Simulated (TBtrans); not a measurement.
# Conductance against thickness: layers of Au in Mo(100), on the host's sites

Runs of layers of Au in Mo(100), on the host's sites, by PBEsol in SIESTA and TBtrans, SZP basis; each point is a run of its own. The atoms stand where they were built, without relaxation. Spin–orbit coupling is left out. Both spins are treated alike.

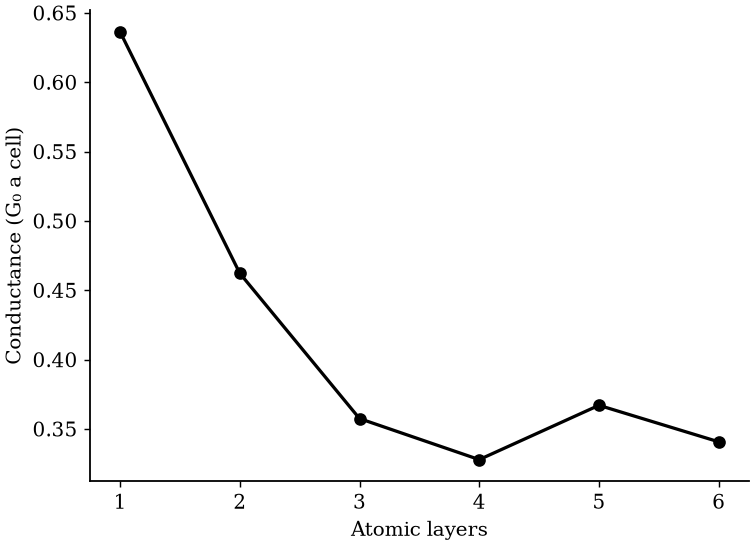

With one layer the conductance is 0.636 G₀ a cell, with six it is 0.341. In the plane the film is squeezed or stretched to the host's lattice.

Unless a measurement is named, the values are calculated.

Wall times in the study that this comes from, which may hold more runs than are used here (TBtrans, transmission, PBEsol, k-mesh 8×8×2, basis SZP, transverse mesh 16×16), all on 4 MPI ranks of AMD EPYC 9B45 (Zen 5), shared host:

| formula | atoms | wall time |
| --- | --- | --- |
| Mo13Au | 14 | 15 s |
| Mo6Au | 14 | 15 s |
| Mo13Au3 | 16 | 15 s |
| Mo3Au | 16 | 15 s |
| Mo13Au5 | 18 | 16 s |
| Mo2Au | 18 | 15 s |

Each time is that of one step. Some steps read the files of earlier runs, which need not all be listed here.
